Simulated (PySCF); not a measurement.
Atomic calculation, with input and output: Pt⁺

System: Pt⁺, configuration 1s2 2s2 2p6 3s2 3p6 3d10 4s2 4p6 4d10 4f14 5s2 5p6 5d8 6p1, multiplicity 4.
Method: unrestricted HF, def2-SVPD with ECP60, scalar-relativistic core potential (PySCF).

**The input**
```python
from pyscf import gto, scf, dft, mp, cc
mol = gto.M(atom="Pt 0 0 0", charge=1, spin=3, symmetry="D2h",
            basis="def2-SVPD",
            ecp="def2-SVPD")
mf = scf.UHF(mol)
mf.irrep_nelec = {'Ag': (3, 1), 'B1g': (1, 1), 'B2g': (1, 1), 'B3g': (1, 1), 'B1u': (1, 1), 'B2u': (2, 1), 'B3u': (1, 1)}
mf.kernel()
```

The script is an equivalent of what the driver set up; the driver started from orbitals of its own, so the log can be shorter than this script's would be, and it computed the properties (radii, ⟨L²⟩, response) afterwards. It held the occupations shell by shell, which the script's counts by irreducible representation don't always enforce.

Hardware: 1 CPU thread, shared host.

**Log (extracts)**
```
damping factor = 0
level_shift factor = 0
DIIS = <class 'pyscf.scf.diis.CDIIS'>
diis_start_cycle = 1
diis_space = 10
diis_damp = 0
SCF conv_tol = 1e-09
SCF conv_tol_grad = None
number electrons alpha = 10  beta = 7
cycle= 1 E= -117.862912652165  delta_E= -0.00537  |g|= 0.0205  |ddm|= 0.0539
cycle= 2 E= -117.863074636736  delta_E= -0.000162  |g|= 0.00409  |ddm|= 0.013
cycle= 3 E= -117.863101747711  delta_E= -2.71e-05  |g|= 0.00181  |ddm|= 0.00985
cycle= 4 E= -117.863117686065  delta_E= -1.59e-05  |g|= 0.000566  |ddm|= 0.0146
cycle= 5 E= -117.863119080411  delta_E= -1.39e-06  |g|= 0.000102  |ddm|= 0.00553
cycle= 6 E= -117.863119098038  delta_E= -1.76e-08  |g|= 1.17e-05  |ddm|= 0.000582
cycle= 7 E= -117.863119098234  delta_E= -1.96e-10  |g|= 1.51e-06  |ddm|= 4.07e-05
converged SCF energy = -117.863119098234  <S^2> = 3.7523319  2S+1 = 4.0011658
```

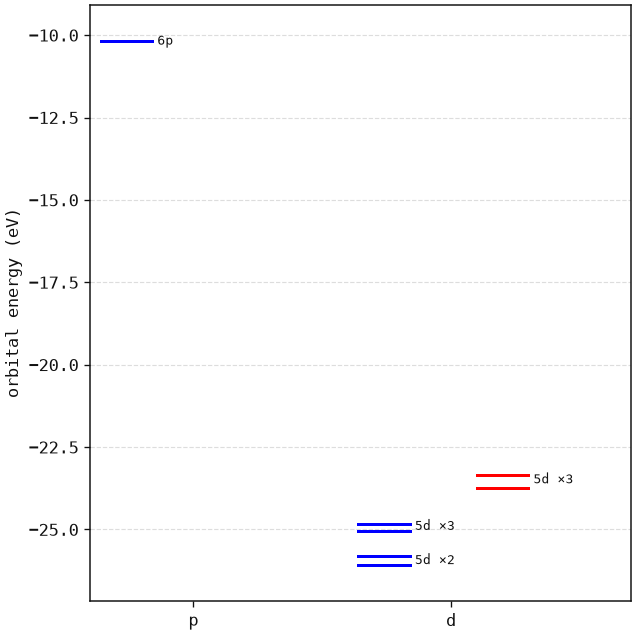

*Orbital energies of the mean field, from the top down to −26.1 eV, by angular momentum, α spin at the left of each column and β at the right; ×n counts the orbitals under one label. Empty levels that the record names by l alone aren't drawn.*

The highest filled orbital is 6p α at −10.2 eV, the lowest empty one s α at −10.8 eV.

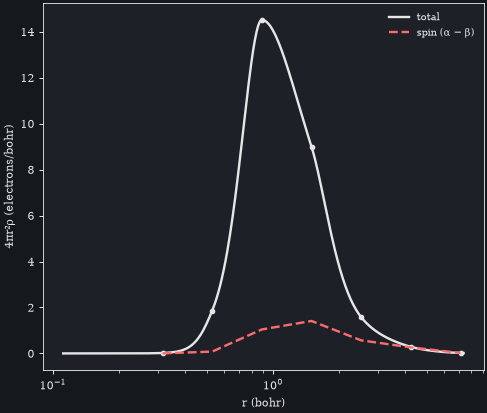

*Spherically averaged radial density 4πr²ρ of the mean field (valence electrons alone, under a core potential) and its spin part; markers are the stored points, which are sparse, and the line is a monotone interpolation between them.*

The largest stored value is 14.5 electrons/bohr at r = 0.89 bohr. Root-mean-square radii of the shells: 5s 1.03, 5p 1.19, 5d 1.69, 6p 3.99 bohr.

**Summary**

```tsv
quantity	value
outcome	converged
total energy (valence electrons, under a core potential)	−117.863119 hartree
⟨S²⟩	3.752
⟨L²⟩	14.04
SCF iterations	7
```

**Remarks**

The driver held the occupations shell by shell, and empty s levels lie below the filled 6p. This is not the ground configuration of the species. ⟨L²⟩ departs from that of the intended term, so the determinant mixes terms.
